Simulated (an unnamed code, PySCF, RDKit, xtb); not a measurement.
**C3H7LiO: a search for the lowest isomer**

Given the formula C3H7LiO and nothing else, which arrangement of the atoms is the most stable in the gas at 298.15 K, and what are its properties?

Plan: many cheap relaxations first (GFN2-xTB), then density-functional screening, relaxation at B3LYP-D3(BJ)/6-311G**, vibrations and a final energy. The numbers are computed, not measured.

7 further runs of the same task are left out: 7 set aside as unsound or not needed.

### 1 Possible bonding patterns

A program enumerates the bonding patterns with one Lewis structure each (two rings at most, one unusual centre or charged pair), with their diastereomers. O–O, O–halogen and N–halogen bonds and N–N–N chains are not drawn. That gives 52 candidates.

c001 [CH2+][Li-][CH2]OC; c026 C=C[CH2][Li-][OH2+]; c043 [Li][C](C)(C)O; c053 C=[CH][Li-][OH+]C; c057 [CH3][Li-]/[O+]=C/C; c067 [Li][CH2][C@H](C)O; c078 [LiH-][OH+]C(=C)C; c123 [Li-]1[CH2]CC[OH+]1; c124 [CH2+][Li-][O]CC; c175 [LiH-][OH+]C1CC1; c185 C[C@@H]1[Li-][O+]1C; c188 C[C]1(C)[Li-][OH+]1; c277 [OH2+][Li-][CH]1CC1; c292 C/C=[CH]\[Li-][OH2+]; c309 [Li][C@H](C)CO; c320 [Li][O]CCC; c346 [CH3][Li-][C+](C)O; c375 [LiH-][O+]1CCC1; c403 C[C@@H]1[Li-][OH+]C1; c419 [CH3][Li-][CH+]CO; c441 [LiH-][OH+]/C=C/C; c498 [CH2+][Li-][CH2]CO; c502 [LiH-]/[O+]=C\CC; c511 [LiH-][O+]=C(C)C; c531 CC[C@@H]1[Li-][OH+]1; c558 C[CH2][Li-][CH+]O; c580 [LiH-][O+](C)C=C; c586 [Li][C@H](C)OC; c589 [Li][CH2]OCC; c596 C=C[OH+][Li-][CH3]; c659 [Li][CH2]CCO; c669 C[CH+][Li-][O]C; c680 [LiH-][O+]1C[C@@H]1C; c688 CC[CH+][Li-][OH]; c689 [Li][CH2]COC; c693 [CH3][Li-]/[O+]=C\C; c733 C[CH+][Li-][CH2]O; c742 C=[C](C)[Li-][OH2+]; c756 C[C+](C)[Li-][OH]; c813 [CH3][Li-][CH+]OC; and 12 more.

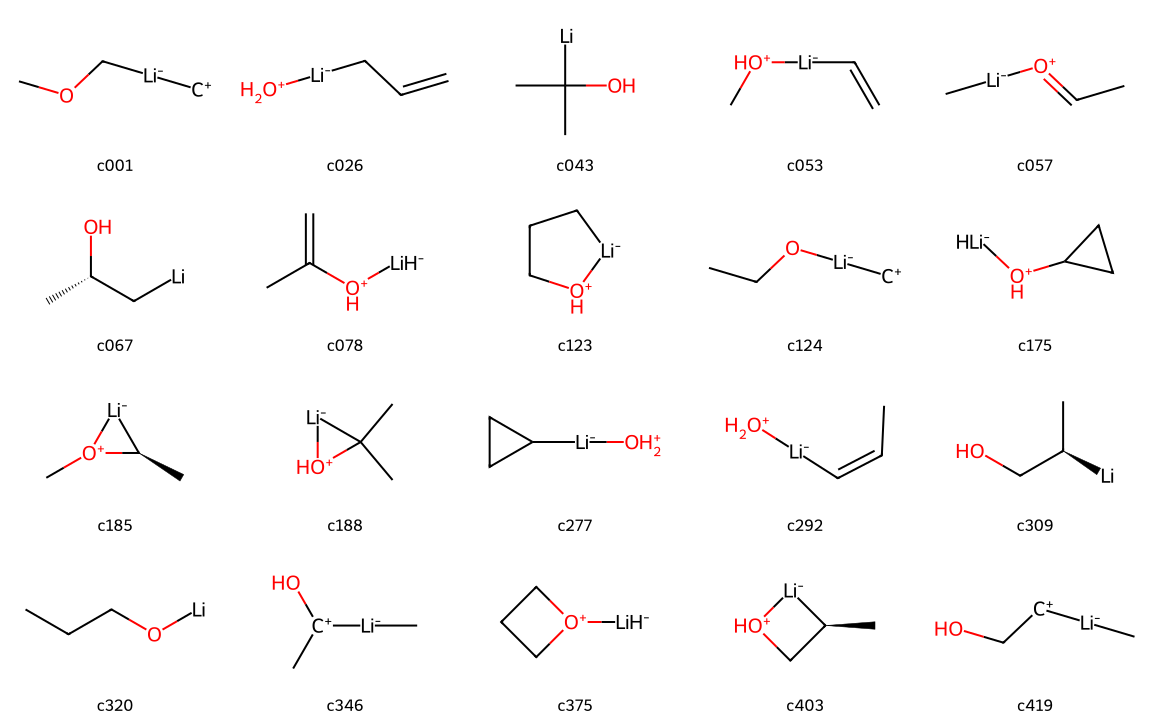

Structural formulas of the candidates (the first 20).

Candidates are built by distance geometry, with a force field where one applies, in up to four conformers (letters a to d). 7 starts with atoms placed at random are added, to find patterns that the rules miss.

### 2 Cheap relaxation of all starts

All 86 starts are relaxed the same way. One of them, c958a (enumerated, embedded by distance geometry and UFF), in full:

The input, start.xyz:

```xyz
12
c958a
C     -0.559249     0.261079     0.615403
C      0.925136     0.282886     0.173312
C      1.881010     0.766469     1.270626
Li     2.574272     1.901158    -0.171165
O      1.165983     1.047522    -0.954502
H     -0.883622     1.274226     0.950725
H     -0.653144    -0.401936     1.523161
H     -1.197325    -0.118394    -0.186885
H      1.203559    -0.792295    -0.027447
H      1.375583     1.366609     2.073535
H      2.514797    -0.000955     1.670118
H      0.513956     1.761509    -0.978189
```

On the command line:

```console
xtb start.xyz --gfn 2 --opt
```

Log, shortened:

```text
* xtb version 6.7.1
[...]
          :  # basis functions                  27          :
[...]
          :  # electrons                        26          :
[...]
          :  Hamiltonian                  GFN2-xTB          :
[...]
          :  net charge                          0          :
          :  unpaired electrons                  0          :
[...]
   *** convergence criteria satisfied after 11 iterations ***
[...]
   *** GEOMETRY OPTIMIZATION CONVERGED AFTER 34 ITERATIONS ***
[...]
   *** convergence criteria satisfied after 3 iterations ***
[...]
         ::                     SUMMARY                     ::
         :::::::::::::::::::::::::::::::::::::::::::::::::::::
         :: total energy             -14.298088078408 Eh    ::
         :: gradient norm              0.000720542315 Eh/a0 ::
         :: HOMO-LUMO gap              3.337531857684 eV    ::
         ::.................................................::
         :: SCC energy               -14.457953974951 Eh    ::
         :: -> isotropic ES            0.048509376779 Eh    ::
         :: -> anisotropic ES          0.006361622723 Eh    ::
         :: -> anisotropic XC          0.003593533979 Eh    ::
         :: -> dispersion             -0.005700825697 Eh    ::
         :: repulsion energy           0.159865896543 Eh    ::
         :: add. restraining           0.000000000000 Eh    ::
         :: total charge               0.000000000000 e     ::
         :::::::::::::::::::::::::::::::::::::::::::::::::::::
[...]
        13        2.0000           -0.2884984              -7.8504 (HOMO)
        14                         -0.1658464              -4.5129 (LUMO)
[...]
          | TOTAL ENERGY              -14.298088078408 Eh   |
          | GRADIENT NORM               0.000720542315 Eh/α |
          | HOMO-LUMO GAP               3.337531857684 eV   |
           -------------------------------------------------
[...]
```

### 3 Distinct minima at GFN2-xTB

84 of the 86 relaxations converged; 20 ended on a minimum already found. 64 distinct structures remain, the lowest 22 here:

```csv
label,start,SMILES after,spin,energy (kcal/mol),note
c887a,drawn,[Li][O]C(C)C,singlet,0.0,
c320a,drawn,[Li][O]CCC,singlet,3.9,
c320b,drawn,[Li][O]CCC,singlet,4.3,
c511a,drawn,[CH3][C]12[CH2][H][LiH]1[O]2 ‡,singlet,5.7,bonds changed
c680b,drawn,[H]1[LiH][O]2[CH2][CH]2[CH2]1 ‡,singlet,12.0,bonds changed
c502a,drawn,[CH3][CH2][CH]1[LiH][O]1 ‡,singlet,12.6,bonds changed
c502b,drawn,[CH3][CH]1[H][LiH][O][CH]1 ‡,singlet,13.9,bonds changed
c375a,drawn,[LiH][O]1[CH2][CH2][CH2]1 ‡,singlet,14.5,
c175b,drawn,[H]1[LiH]2[H][CH]3[CH]1[CH]3[OH]2 ‡,singlet,14.6,bonds changed
c078a,drawn,[CH3][C]12[CH2][LiH]1[OH]2 ‡,singlet,14.9,bonds changed
c078b,drawn,[CH2][C]1[CH2][H][LiH][OH]1 ‡,singlet,15.6,bonds changed
c680a,drawn,[CH3][C]12[H][LiH]3[H][CH]1[O]32 ‡,singlet,15.8,bonds changed
c337,random,[LiH]1[CH3][CH][CH][OH]1 ‡,singlet,16.1,
c896a,drawn,[LiH]1[CH3][CH][CH][OH]1 ‡,singlet,17.5,bonds changed
c175a,drawn,[H]1[LiH][OH][CH]2[CH2][CH]12 ‡,singlet,17.7,bonds changed
c441a,drawn,[CH3][C]1[H][LiH][OH][CH]1 ‡,singlet,18.3,bonds changed
c823a,drawn,[CH3][CH2][C]1[H][LiH][O]1 ‡,singlet,18.4,bonds changed
c441b,drawn,[CH3][CH][C]1[H][LiH][OH]1 ‡,singlet,19.4,bonds changed
c823b,drawn,[LiH][O][CH][CH2][CH3] ‡,singlet,19.5,
c896b,drawn,[CH3][CH][C]1[H][LiH][OH]1 ‡,singlet,20.5,bonds changed
c026b,drawn and random,[CH3][CH]1[CH2][Li]1[OH] ‡,singlet,22.7,bonds changed
c580a,drawn,[CH3][O]1[LiH][H][CH][CH]1 ‡,singlet,23.6,bonds changed
```

‡ marks the bonded skeleton alone, with all bonds drawn single: no Lewis structure was assigned that passes a check against the bond lengths.

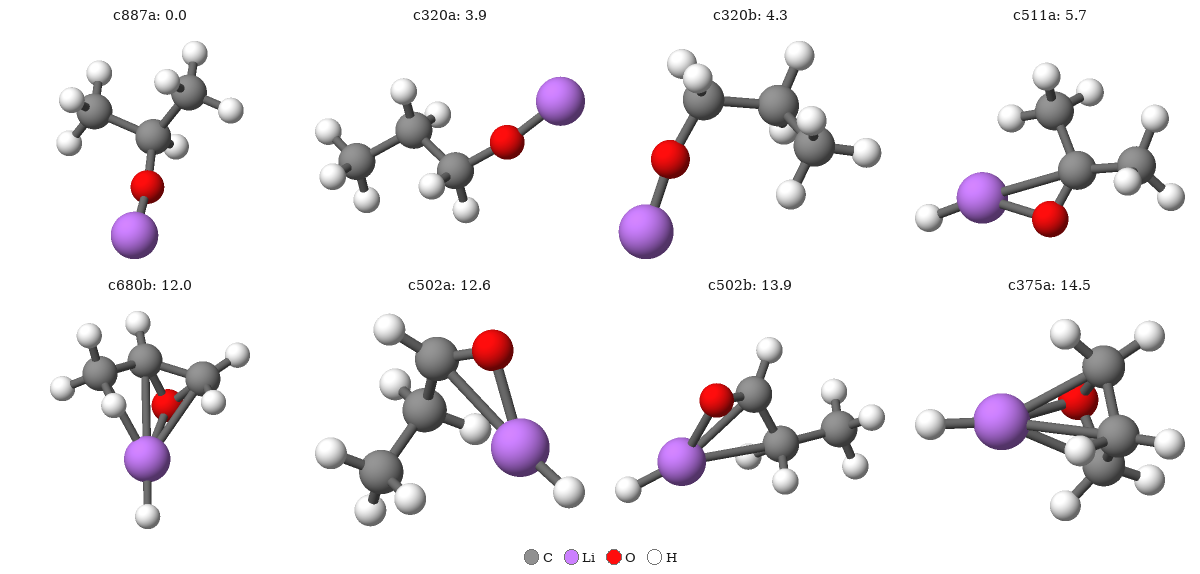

The 8 lowest minima that did not fall apart, with their GFN2-xTB energies in kcal/mol.

### 4 Single points on the low minima

A choice of the minima (the low ones first, few conformers of a pattern, up to a cap) and the lowest that fell apart get a single point at r2SCAN-D4/def2-SVP on the tight-binding geometry, and one at HF/STO-3G for comparison. The lowest singlets are also tried as triplets at the same geometry (label ending in t). Within 25 kcal/mol but not screened, among others: c823a, c441b, c823b, c896b, c026b, c580a, c580b, c895a, c895b. The first, c887a:

The input, input.yaml:

```yaml
crystal:
  periodic: [false, false, false]
  atoms:
    - symbol: C
      position_ang: [0.349470, 0.477752, 0.779975]
    - symbol: C
      position_ang: [0.148855, 1.440521, -0.397679]
    - symbol: C
      position_ang: [1.754477, 0.665911, 1.367666]
    - symbol: Li
      position_ang: [0.153020, -2.240919, -0.218934]
    - symbol: O
      position_ang: [0.143488, -0.828451, 0.394979]
    - symbol: H
      position_ang: [-0.386442, 0.738972, 1.564670]
    - symbol: H
      position_ang: [-0.851774, 1.312241, -0.804598]
    - symbol: H
      position_ang: [0.275906, 2.472220, -0.078776]
    - symbol: H
      position_ang: [0.873531, 1.210957, -1.177390]
    - symbol: H
      position_ang: [1.890489, 1.683719, 1.724438]
    - symbol: H
      position_ang: [1.895278, -0.024930, 2.195958]
    - symbol: H
      position_ang: [2.497896, 0.448458, 0.602615]
basis:
  gaussian:
    orbitals: def2-SVP
hamiltonian:
  xc: {name: r2SCAN}
  dispersion: d4
scf:
  lower_state_search: off
```

On the command line:

```console
dft run input.yaml --threads 2 --pin off --max-ram 4350MiB --events-out events.jsonl --progress --plain --runs-dir runs
```

Log, shortened:

```text
Warning: RAYON_NUM_THREADS=2 ignored (pool sized by the plan → 2); use --threads N
Functional definition: r2SCAN
  name "r2SCAN"
[...]
1159 factors; their error is unknown
[...]
mean field -5470.51787303 eV, -201.0378237836 hartree, gradient 6.8e-6 eV, S^2 0.000000; 0 other end points of the search recorded, 0 dependent functions left out
reference -5470.51788947 eV, -201.0378243877 hartree; 18, 18 occupied and 82, 82 virtual orbitals, 1159 factors
Total energy: -5470.57132770 eV, -201.0397882067 hartree
Checks for a lower state left out: stability, starts, cluster_reference, orbital_swaps, neighbouring_geometries, increment
```

It took 2.3 s on 2 threads of Intel Xeon Platinum 8488C (Sapphire Rapids), shared host.

Relative energies in kcal/mol, each column from its lowest structure that stays in one piece:

```csv
label,SMILES,spin,GFN2-xTB,HF/STO-3G,r2SCAN-D4/def2-SVP
c887a,[Li][O]C(C)C,singlet,0.0,0.0,0.0
c320b,[Li][O]CCC,singlet,4.3,3.5,3.7
c320a,[Li][O]CCC,singlet,3.9,2.6,4.0
c511a,[CH3][C]12[CH2][H][LiH]1[O]2 ‡,singlet,5.7,37.8,44.6
c502a,[CH3][CH2][CH]1[LiH][O]1 ‡,singlet,12.6,47.8,56.8
c078a,[CH3][C]12[CH2][LiH]1[OH]2 ‡,singlet,14.9,52.4,58.3
c896a,[LiH]1[CH3][CH][CH][OH]1 ‡,singlet,17.5,52.7,58.3
c502b,[CH3][CH]1[H][LiH][O][CH]1 ‡,singlet,13.9,50.7,58.5
c078b,[CH2][C]1[CH2][H][LiH][OH]1 ‡,singlet,15.6,55.6,60.7
c337,[LiH]1[CH3][CH][CH][OH]1 ‡,singlet,16.1,59.4,61.4
c441a,[CH3][C]1[H][LiH][OH][CH]1 ‡,singlet,18.3,54.6,61.5
c175a,[H]1[LiH][OH][CH]2[CH2][CH]12 ‡,singlet,17.7,57.0,69.3
c175b,[H]1[LiH]2[H][CH]3[CH]1[CH]3[OH]2 ‡,singlet,14.6,61.9,73.9
c680a,[CH3][C]12[H][LiH]3[H][CH]1[O]32 ‡,singlet,15.8,61.8,77.9
c680b,[H]1[LiH][O]2[CH2][CH]2[CH2]1 ‡,singlet,12.0,59.3,78.0
c375a,[LiH][O]1[CH2][CH2][CH2]1 ‡,singlet,14.5,51.2,82.0
c437,[H][H].[OH][Li]1[CH]2[CH2][CH]12 ‡,singlet,90.9,136.6,89.7
c887at,[Li][O]C(C)C,triplet,–,–,89.8
c320bt,[Li][O]CCC,triplet,–,–,92.6
```

‡ marks the bonded skeleton alone, with all bonds drawn single: no Lewis structure was assigned that passes a check against the bond lengths.

Measured from c887a, GFN2-xTB misplaces c375a by 68 kcal/mol against r2SCAN-D4/def2-SVP, so minima dropped on its energies alone could hide the lowest isomer.

### 5 Third filter: density-functional geometries

3 candidates are relaxed at B3LYP-D3(BJ)/6-311G** (chosen among the lowest in one piece). The first, c887a:

The input, input.yaml:

```yaml
crystal:
  periodic: [false, false, false]
  atoms:
    - {symbol: C, position_ang: [0.349470, 0.477752, 0.779975]}
    - {symbol: C, position_ang: [0.148855, 1.440521, -0.397679]}
    - {symbol: C, position_ang: [1.754477, 0.665911, 1.367666]}
    - {symbol: Li, position_ang: [0.153020, -2.240919, -0.218934]}
    - {symbol: O, position_ang: [0.143488, -0.828451, 0.394979]}
    - {symbol: H, position_ang: [-0.386442, 0.738972, 1.564670]}
    - {symbol: H, position_ang: [-0.851774, 1.312241, -0.804598]}
    - {symbol: H, position_ang: [0.275906, 2.472220, -0.078776]}
    - {symbol: H, position_ang: [0.873531, 1.210957, -1.177390]}
    - {symbol: H, position_ang: [1.890489, 1.683719, 1.724438]}
    - {symbol: H, position_ang: [1.895278, -0.024930, 2.195958]}
    - {symbol: H, position_ang: [2.497896, 0.448458, 0.602615]}
basis:
  gaussian:
    orbitals: 6-311G_st__st_.json
hamiltonian:
  xc: {name: B3LYP}
  dispersion: d3bj
scf:
  lower_state_search: off
relax:
  f_tol: 0.003
```

The basis set 6-311G** is read from a file made from the Basis Set Exchange's data (not shown).

On the command line:

```console
dft run input.yaml --threads 2 --pin off --max-ram 4350MiB --events-out events.jsonl --progress --plain --runs-dir runs
```

Log, shortened:

```text
Warning: RAYON_NUM_THREADS=2 ignored (pool sized by the plan → 2); use --threads N
[...]
Functional definition: B3LYP
  name "B3LYP"
[...]
1063 factors; their error is unknown
[...]
mean field -5479.77092496 eV, -201.3778671702 hartree, gradient 4.1e-6 eV, S^2 0.000000; 0 other end points of the search recorded, 0 dependent functions left out
[...]
reference -5479.77124050 eV, -201.3778787661 hartree; 18, 18 occupied and 114, 114 virtual orbitals, 1063 factors
[...]
Atom 8 at     0.877128     1.263777    -1.188731 Å, force     0.000238     0.000304     0.000407 eV/Å
Atom 9 at     1.902952     1.691452     1.753419 Å, force     0.000080    -0.000420     0.000032 eV/Å
Atom 10 at     1.904229    -0.026146     2.207626 Å, force    -0.000301    -0.000311    -0.000078 eV/Å
Atom 11 at     2.530341     0.467515     0.625780 Å, force    -0.000146     0.000441    -0.000069 eV/Å
Dipole moment:    -0.143244    -1.005788    -0.310940 e Å
Checks for a lower state left out: stability, starts, cluster_reference, orbital_swaps, neighbouring_geometries, increment
```

Wall time 12 s (2 threads of Intel Xeon Platinum 8488C (Sapphire Rapids), shared host).

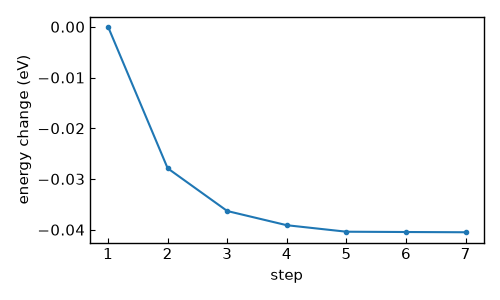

Energy along the run, all evaluated steps.

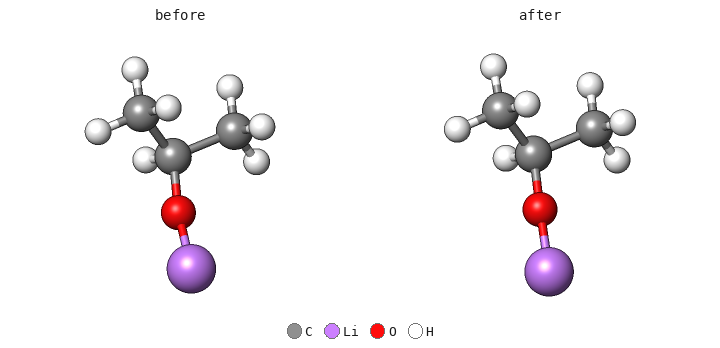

Before and after, at one scale.

After the run. Bond lengths: C1–C2 1.536 Å, C1–C3 1.536 Å, C1–O5 1.380 Å, Li4–O5 1.585 Å, C1–H6 1.108 Å, C2–H7 1.093 Å, C2–H8 1.095 Å, C2–H9 1.095 Å, C3–H10 1.095 Å, C3–H11 1.093 Å, C3–H12 1.095 Å. Some angles: C2–C1–C3 110.7°, C2–C1–O5 110.9°, C3–C1–O5 110.9°, C1–O5–Li4 177.7°, C1–C2–H7 109.9°, C1–C2–H8 112.1°, C1–C2–H9 109.7°, C2–C1–H6 107.1°, C3–C1–H6 107.1°, O5–C1–H6 110.1°.

(Continued in part 2 of 3.)
